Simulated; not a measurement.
**Molecular dynamics, with input and output: Si₂H₆ (part 1 of 3)**

- system: Si₂H₆
- method: RKS PBE0/def2-SVP

It belongs to a series of runs on one base structure; here: dynamics from the highest image of the converged band. Figures and captions count atoms from 1; the log counts them from 0 in places.

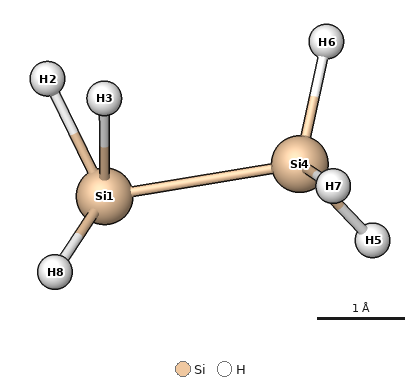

Figure 1. The structure as given in the input (ball-and-stick view, seen at a tilt; atoms are numbered from 1 in the order of the input). Bond lengths as drawn: H–Si 1.50 to 1.65 Å and Si–Si 2.36 Å.

## Input file
```yaml
crystal:
  periodic: [false, false, false]
  atoms:
    - { symbol: Si, position_ang: [-0.476441, -0.293717, 0.43171] }
    - { symbol: H, position_ang: [0.839572, 0.062512, 1.195358] }
    - { symbol: H, position_ang: [0.973717, 0.463768, 0.199805] }
    - { symbol: Si, position_ang: [-0.986672, 1.72164, -0.675226] }
    - { symbol: H, position_ang: [-2.464956, 1.787305, -0.895984] }
    - { symbol: H, position_ang: [-0.599982, 2.841802, 0.238524] }
    - { symbol: H, position_ang: [-0.327066, 1.917783, -2.002625] }
    - { symbol: H, position_ang: [0.064626, -1.252493, -0.595762] }
basis:
  gaussian: { orbitals: def2-SVP }
hamiltonian:
  xc: pbe0
md:
  timestep: 0.5
  n_steps: 200
  ensemble: nve
  temperature: 100.0
  initial_velocities: maxwell_boltzmann
  seed: 5083
```

Run as:
```bash
dft run input.yaml --threads 1 --pin off --max-ram 2048MiB --backend cpu --events-out ev --progress --plain --runs-dir out
```

## Log
```
Engine: dft, x86_64-unknown-linux-gnu
Functional definition: PBE0
  parameter a = 0.25
  parameter kappa = 0.804
  parameter beta = 0.06672455060314922
  exchange = (1 - a)*pbe_x(kappa = kappa, mu = beta*pi^2/3) + a*exact_x
  correlation = pbe_c(beta = beta)
680 factors; integrals over basis functions are off by at most 2.3e-4 eV
mean field evaluation 1: about -15838.0989 eV, gradient 8.9e0 eV
mean field evaluation 2: about -15838.3624 eV, gradient 4.3e0 eV
mean field evaluation 4: about -15838.4423 eV, gradient 3.5e-1 eV
mean field evaluation 8: about -15838.4414 eV, gradient 1.6e-2 eV
mean field -15838.44139458 eV, -582.0519855695 hartree, gradient 1.3e-5 eV, S^2 0.000000; 0 other end points of the search recorded, 0 dependent functions left out
the calculation of the forces begins
reference -15838.44141914 eV, -582.0519864724 hartree; 17, 17 occupied and 49, 49 virtual orbitals, 680 factors
md step     0: t =     0.00 fs  T =   100.0 K  F+E_penalty+E_count = -15838.44139458 eV  E_kin = 0.077556 eV  conserved = -15838.36383858 eV  (22 SCF iters)
these checks for a lower state are left out or cut short: starts, cluster_reference, orbital_swaps, neighbouring_geometries, increment
680 factors; integrals over basis functions are off by at most 2.3e-4 eV
mean field evaluation 16: about -15838.4411 eV, gradient 5.1e-4 eV
mean field -15838.43971205 eV, -582.0519237377 hartree, gradient 2.1e-5 eV, S^2 0.000000; 0 other end points of the search recorded, 0 dependent functions left out
the calculation of the forces begins
reference -15838.43973664 eV, -582.0519246413 hartree; 17, 17 occupied and 49, 49 virtual orbitals, 680 factors
md step     1: t =     0.50 fs  T =    97.8 K  F+E_penalty+E_count = -15838.43971205 eV  E_kin = 0.075882 eV  conserved = -15838.36382995 eV  (22 SCF iters)
[... from here on the SCF iterations and repeated set-up lines of each step are left out, up to the last step ...]
md step     2: t =     1.00 fs  T =    91.8 K  F+E_penalty+E_count = -15838.43495146 eV  E_kin = 0.071161 eV  conserved = -15838.36379014 eV  (22 SCF iters)
md step     3: t =     1.50 fs  T =    82.6 K  F+E_penalty+E_count = -15838.42777077 eV  E_kin = 0.064046 eV  conserved = -15838.36372427 eV  (22 SCF iters)
md step     4: t =     2.00 fs  T =    71.7 K  F+E_penalty+E_count = -15838.41923685 eV  E_kin = 0.055594 eV  conserved = -15838.36364241 eV  (21 SCF iters)
md step     5: t =     2.50 fs  T =    60.7 K  F+E_penalty+E_count = -15838.41065577 eV  E_kin = 0.047096 eV  conserved = -15838.36356014 eV  (20 SCF iters)
md step     6: t =     3.00 fs  T =    51.4 K  F+E_penalty+E_count = -15838.40333209 eV  E_kin = 0.039838 eV  conserved = -15838.36349433 eV  (20 SCF iters)
md step     7: t =     3.50 fs  T =    44.9 K  F+E_penalty+E_count = -15838.39831106 eV  E_kin = 0.034853 eV  conserved = -15838.36345757 eV  (21 SCF iters)
md step     8: t =     4.00 fs  T =    42.2 K  F+E_penalty+E_count = -15838.39617330 eV  E_kin = 0.032716 eV  conserved = -15838.36345688 eV  (19 SCF iters)
md step     9: t =     4.50 fs  T =    43.1 K  F+E_penalty+E_count = -15838.39693078 eV  E_kin = 0.033441 eV  conserved = -15838.36349019 eV  (20 SCF iters)
md step    10: t =     5.00 fs  T =    47.1 K  F+E_penalty+E_count = -15838.40005792 eV  E_kin = 0.036511 eV  conserved = -15838.36354733 eV  (20 SCF iters)
md step    11: t =     5.50 fs  T =    52.9 K  F+E_penalty+E_count = -15838.40464286 eV  E_kin = 0.041028 eV  conserved = -15838.36361440 eV  (21 SCF iters)
md step    12: t =     6.00 fs  T =    59.2 K  F+E_penalty+E_count = -15838.40960825 eV  E_kin = 0.045931 eV  conserved = -15838.36367718 eV  (20 SCF iters)
md step    13: t =     6.50 fs  T =    64.8 K  F+E_penalty+E_count = -15838.41394124 eV  E_kin = 0.050218 eV  conserved = -15838.36372336 eV  (21 SCF iters)
md step    14: t =     7.00 fs  T =    68.5 K  F+E_penalty+E_count = -15838.41688309 eV  E_kin = 0.053137 eV  conserved = -15838.36374589 eV  (21 SCF iters)
md step    15: t =     7.50 fs  T =    70.0 K  F+E_penalty+E_count = -15838.41804433 eV  E_kin = 0.054302 eV  conserved = -15838.36374281 eV  (21 SCF iters)
md step    16: t =     8.00 fs  T =    69.3 K  F+E_penalty+E_count = -15838.41744296 eV  E_kin = 0.053727 eV  conserved = -15838.36371645 eV  (21 SCF iters)
md step    17: t =     8.50 fs  T =    66.8 K  F+E_penalty+E_count = -15838.41547647 eV  E_kin = 0.051806 eV  conserved = -15838.36367097 eV  (21 SCF iters)
md step    18: t =     9.00 fs  T =    63.5 K  F+E_penalty+E_count = -15838.41285103 eV  E_kin = 0.049238 eV  conserved = -15838.36361261 eV  (21 SCF iters)
md step    19: t =     9.50 fs  T =    60.5 K  F+E_penalty+E_count = -15838.41048187 eV  E_kin = 0.046934 eV  conserved = -15838.36354822 eV  (21 SCF iters)
md step    20: t =    10.00 fs  T =    59.2 K  F+E_penalty+E_count = -15838.40938282 eV  E_kin = 0.045898 eV  conserved = -15838.36348526 eV  (21 SCF iters)
md step    21: t =    10.50 fs  T =    60.8 K  F+E_penalty+E_count = -15838.41055184 eV  E_kin = 0.047122 eV  conserved = -15838.36343011 eV  (23 SCF iters)
md step    22: t =    11.00 fs  T =    66.4 K  F+E_penalty+E_count = -15838.41486447 eV  E_kin = 0.051476 eV  conserved = -15838.36338819 eV  (21 SCF iters)
md step    23: t =    11.50 fs  T =    76.9 K  F+E_penalty+E_count = -15838.42298234 eV  E_kin = 0.059618 eV  conserved = -15838.36336466 eV  (21 SCF iters)
md step    24: t =    12.00 fs  T =    92.7 K  F+E_penalty+E_count = -15838.43528178 eV  E_kin = 0.071920 eV  conserved = -15838.36336138 eV  (22 SCF iters)
md step    25: t =    12.50 fs  T =   114.0 K  F+E_penalty+E_count = -15838.45182099 eV  E_kin = 0.088443 eV  conserved = -15838.36337838 eV  (21 SCF iters)
md step    26: t =    13.00 fs  T =   140.5 K  F+E_penalty+E_count = -15838.47234688 eV  E_kin = 0.108934 eV  conserved = -15838.36341259 eV  (21 SCF iters)
md step    27: t =    13.50 fs  T =   171.3 K  F+E_penalty+E_count = -15838.49634976 eV  E_kin = 0.132892 eV  conserved = -15838.36345757 eV  (21 SCF iters)
md step    28: t =    14.00 fs  T =   205.9 K  F+E_penalty+E_count = -15838.52316477 eV  E_kin = 0.159660 eV  conserved = -15838.36350527 eV  (22 SCF iters)
md step    29: t =    14.50 fs  T =   243.1 K  F+E_penalty+E_count = -15838.55210621 eV  E_kin = 0.188560 eV  conserved = -15838.36354628 eV  (23 SCF iters)
md step    30: t =    15.00 fs  T =   282.4 K  F+E_penalty+E_count = -15838.58261951 eV  E_kin = 0.219048 eV  conserved = -15838.36357175 eV  (22 SCF iters)
md step    31: t =    15.50 fs  T =   323.4 K  F+E_penalty+E_count = -15838.61442331 eV  E_kin = 0.250848 eV  conserved = -15838.36357521 eV  (22 SCF iters)
md step    32: t =    16.00 fs  T =   366.3 K  F+E_penalty+E_count = -15838.64761069 eV  E_kin = 0.284056 eV  conserved = -15838.36355469 eV  (22 SCF iters)
md step    33: t =    16.50 fs  T =   411.5 K  F+E_penalty+E_count = -15838.68267781 eV  E_kin = 0.319163 eV  conserved = -15838.36351433 eV  (22 SCF iters)
md step    34: t =    17.00 fs  T =   460.3 K  F+E_penalty+E_count = -15838.72045674 eV  E_kin = 0.356992 eV  conserved = -15838.36346457 eV  (22 SCF iters)
md step    35: t =    17.50 fs  T =   513.9 K  F+E_penalty+E_count = -15838.76194842 eV  E_kin = 0.398527 eV  conserved = -15838.36342136 eV  (21 SCF iters)
md step    36: t =    18.00 fs  T =   573.4 K  F+E_penalty+E_count = -15838.80807561 eV  E_kin = 0.444675 eV  conserved = -15838.36340109 eV  (21 SCF iters)
md step    37: t =    18.50 fs  T =   639.5 K  F+E_penalty+E_count = -15838.85941443 eV  E_kin = 0.495996 eV  conserved = -15838.36341861 eV  (21 SCF iters)
md step    38: t =    19.00 fs  T =   712.4 K  F+E_penalty+E_count = -15838.91596608 eV  E_kin = 0.552485 eV  conserved = -15838.36348080 eV  (21 SCF iters)
md step    39: t =    19.50 fs  T =   791.0 K  F+E_penalty+E_count = -15838.97704328 eV  E_kin = 0.613458 eV  conserved = -15838.36358545 eV  (21 SCF iters)
md step    40: t =    20.00 fs  T =   873.7 K  F+E_penalty+E_count = -15839.04130261 eV  E_kin = 0.677582 eV  conserved = -15838.36372064 eV  (21 SCF iters)
md step    41: t =    20.50 fs  T =   958.1 K  F+E_penalty+E_count = -15839.10691909 eV  E_kin = 0.743050 eV  conserved = -15838.36386878 eV  (22 SCF iters)
md step    42: t =    21.00 fs  T =  1041.6 K  F+E_penalty+E_count = -15839.17185087 eV  E_kin = 0.807840 eV  conserved = -15838.36401110 eV  (22 SCF iters)
md step    43: t =    21.50 fs  T =  1121.8 K  F+E_penalty+E_count = -15839.23412453 eV  E_kin = 0.869993 eV  conserved = -15838.36413160 eV  (22 SCF iters)
md step    44: t =    22.00 fs  T =  1196.4 K  F+E_penalty+E_count = -15839.29207827 eV  E_kin = 0.927857 eV  conserved = -15838.36422104 eV  (22 SCF iters)
md step    45: t =    22.50 fs  T =  1263.9 K  F+E_penalty+E_count = -15839.34451821 eV  E_kin = 0.980243 eV  conserved = -15838.36427506 eV  (22 SCF iters)
md step    46: t =    23.00 fs  T =  1323.5 K  F+E_penalty+E_count = -15839.39078685 eV  E_kin = 1.026492 eV  conserved = -15838.36429526 eV  (22 SCF iters)
md step    47: t =    23.50 fs  T =  1375.1 K  F+E_penalty+E_count = -15839.43074698 eV  E_kin = 1.066461 eV  conserved = -15838.36428572 eV  (22 SCF iters)
md step    48: t =    24.00 fs  T =  1418.9 K  F+E_penalty+E_count = -15839.46471056 eV  E_kin = 1.100456 eV  conserved = -15838.36425415 eV  (20 SCF iters)
md step    49: t =    24.50 fs  T =  1455.9 K  F+E_penalty+E_count = -15839.49332908 eV  E_kin = 1.129121 eV  conserved = -15838.36420822 eV  (20 SCF iters)
md step    50: t =    25.00 fs  T =  1487.1 K  F+E_penalty+E_count = -15839.51747542 eV  E_kin = 1.153320 eV  conserved = -15838.36415569 eV  (20 SCF iters)
md step    51: t =    25.50 fs  T =  1513.8 K  F+E_penalty+E_count = -15839.53812443 eV  E_kin = 1.174021 eV  conserved = -15838.36410353 eV  (20 SCF iters)
md step    52: t =    26.00 fs  T =  1537.2 K  F+E_penalty+E_count = -15839.55624330 eV  E_kin = 1.192185 eV  conserved = -15838.36405837 eV  (20 SCF iters)
md step    53: t =    26.50 fs  T =  1558.5 K  F+E_penalty+E_count = -15839.57269729 eV  E_kin = 1.208672 eV  conserved = -15838.36402528 eV  (20 SCF iters)
md step    54: t =    27.00 fs  T =  1578.4 K  F+E_penalty+E_count = -15839.58817663 eV  E_kin = 1.224170 eV  conserved = -15838.36400692 eV  (20 SCF iters)
md step    55: t =    27.50 fs  T =  1597.7 K  F+E_penalty+E_count = -15839.60315143 eV  E_kin = 1.239147 eV  conserved = -15838.36400456 eV  (20 SCF iters)
md step    56: t =    28.00 fs  T =  1616.7 K  F+E_penalty+E_count = -15839.61785742 eV  E_kin = 1.253841 eV  conserved = -15838.36401638 eV  (20 SCF iters)
md step    57: t =    28.50 fs  T =  1635.3 K  F+E_penalty+E_count = -15839.63232010 eV  E_kin = 1.268281 eV  conserved = -15838.36403926 eV  (20 SCF iters)
md step    58: t =    29.00 fs  T =  1653.4 K  F+E_penalty+E_count = -15839.64640922 eV  E_kin = 1.282342 eV  conserved = -15838.36406732 eV  (20 SCF iters)
md step    59: t =    29.50 fs  T =  1670.8 K  F+E_penalty+E_count = -15839.65992676 eV  E_kin = 1.295834 eV  conserved = -15838.36409284 eV  (20 SCF iters)
md step    60: t =    30.00 fs  T =  1687.3 K  F+E_penalty+E_count = -15839.67271570 eV  E_kin = 1.308606 eV  conserved = -15838.36410971 eV  (20 SCF iters)
md step    61: t =    30.50 fs  T =  1702.8 K  F+E_penalty+E_count = -15839.68475875 eV  E_kin = 1.320647 eV  conserved = -15838.36411205 eV  (20 SCF iters)
md step    62: t =    31.00 fs  T =  1717.7 K  F+E_penalty+E_count = -15839.69625317 eV  E_kin = 1.332155 eV  conserved = -15838.36409843 eV  (20 SCF iters)
md step    63: t =    31.50 fs  T =  1732.4 K  F+E_penalty+E_count = -15839.70762560 eV  E_kin = 1.343554 eV  conserved = -15838.36407123 eV  (20 SCF iters)
md step    64: t =    32.00 fs  T =  1747.7 K  F+E_penalty+E_count = -15839.71947475 eV  E_kin = 1.355435 eV  conserved = -15838.36403946 eV  (20 SCF iters)
md step    65: t =    32.50 fs  T =  1764.4 K  F+E_penalty+E_count = -15839.73243284 eV  E_kin = 1.368418 eV  conserved = -15838.36401477 eV  (21 SCF iters)
md step    66: t =    33.00 fs  T =  1783.2 K  F+E_penalty+E_count = -15839.74698228 eV  E_kin = 1.382973 eV  conserved = -15838.36400950 eV  (20 SCF iters)
md step    67: t =    33.50 fs  T =  1804.2 K  F+E_penalty+E_count = -15839.76326958 eV  E_kin = 1.399237 eV  conserved = -15838.36403239 eV  (20 SCF iters)
md step    68: t =    34.00 fs  T =  1826.9 K  F+E_penalty+E_count = -15839.78097511 eV  E_kin = 1.416889 eV  conserved = -15838.36408595 eV  (20 SCF iters)
md step    69: t =    34.50 fs  T =  1850.4 K  F+E_penalty+E_count = -15839.79928401 eV  E_kin = 1.435119 eV  conserved = -15838.36416500 eV  (20 SCF iters)
md step    70: t =    35.00 fs  T =  1873.1 K  F+E_penalty+E_count = -15839.81697588 eV  E_kin = 1.452718 eV  conserved = -15838.36425779 eV  (20 SCF iters)
md step    71: t =    35.50 fs  T =  1893.2 K  F+E_penalty+E_count = -15839.83261225 eV  E_kin = 1.468262 eV  conserved = -15838.36435028 eV  (20 SCF iters)
md step    72: t =    36.00 fs  T =  1908.7 K  F+E_penalty+E_count = -15839.84476837 eV  E_kin = 1.480341 eV  conserved = -15838.36442724 eV  (20 SCF iters)
md step    73: t =    36.50 fs  T =  1918.3 K  F+E_penalty+E_count = -15839.85226568 eV  E_kin = 1.487787 eV  conserved = -15838.36447880 eV  (20 SCF iters)
md step    74: t =    37.00 fs  T =  1921.0 K  F+E_penalty+E_count = -15839.85434552 eV  E_kin = 1.489847 eV  conserved = -15838.36449879 eV  (20 SCF iters)
md step    75: t =    37.50 fs  T =  1916.4 K  F+E_penalty+E_count = -15839.85076785 eV  E_kin = 1.486281 eV  conserved = -15838.36448690 eV  (20 SCF iters)
md step    76: t =    38.00 fs  T =  1904.9 K  F+E_penalty+E_count = -15839.84182405 eV  E_kin = 1.477379 eV  conserved = -15838.36444516 eV  (20 SCF iters)
md step    77: t =    38.50 fs  T =  1887.5 K  F+E_penalty+E_count = -15839.82828763 eV  E_kin = 1.463907 eV  conserved = -15838.36438076 eV  (20 SCF iters)
md step    78: t =    39.00 fs  T =  1865.7 K  F+E_penalty+E_count = -15839.81130147 eV  E_kin = 1.446998 eV  conserved = -15838.36430368 eV  (20 SCF iters)
md step    79: t =    39.50 fs  T =  1841.3 K  F+E_penalty+E_count = -15839.79222443 eV  E_kin = 1.428001 eV  conserved = -15838.36422344 eV  (20 SCF iters)
md step    80: t =    40.00 fs  T =  1815.9 K  F+E_penalty+E_count = -15839.77246771 eV  E_kin = 1.408318 eV  conserved = -15838.36414962 eV  (20 SCF iters)
md step    81: t =    40.50 fs  T =  1791.3 K  F+E_penalty+E_count = -15839.75333167 eV  E_kin = 1.389240 eV  conserved = -15838.36409141 eV  (20 SCF iters)
md step    82: t =    41.00 fs  T =  1768.8 K  F+E_penalty+E_count = -15839.73585607 eV  E_kin = 1.371801 eV  conserved = -15838.36405551 eV  (20 SCF iters)
md step    83: t =    41.50 fs  T =  1749.3 K  F+E_penalty+E_count = -15839.72070633 eV  E_kin = 1.356660 eV  conserved = -15838.36404593 eV  (20 SCF iters)
md step    84: t =    42.00 fs  T =  1733.0 K  F+E_penalty+E_count = -15839.70810483 eV  E_kin = 1.344042 eV  conserved = -15838.36406327 eV  (20 SCF iters)
md step    85: t =    42.50 fs  T =  1719.7 K  F+E_penalty+E_count = -15839.69781572 eV  E_kin = 1.333710 eV  conserved = -15838.36410563 eV  (20 SCF iters)
md step    86: t =    43.00 fs  T =  1708.5 K  F+E_penalty+E_count = -15839.68918274 eV  E_kin = 1.325016 eV  conserved = -15838.36416680 eV  (21 SCF iters)
md step    87: t =    43.50 fs  T =  1698.1 K  F+E_penalty+E_count = -15839.68122258 eV  E_kin = 1.316984 eV  conserved = -15838.36423849 eV  (20 SCF iters)
md step    88: t =    44.00 fs  T =  1687.1 K  F+E_penalty+E_count = -15839.67275574 eV  E_kin = 1.308445 eV  conserved = -15838.36431049 eV  (20 SCF iters)
md step    89: t =    44.50 fs  T =  1673.9 K  F+E_penalty+E_count = -15839.66256488 eV  E_kin = 1.298192 eV  conserved = -15838.36437317 eV  (20 SCF iters)
```

The PBE0/def2-SVP dynamics run behind this (8 atoms in its input) needed 2.8 min on one thread of Intel Xeon 6975P-C (Granite Rapids), with a peak memory of 0.13 GiB. The host was shared, so the time is rough. The program was a development build.
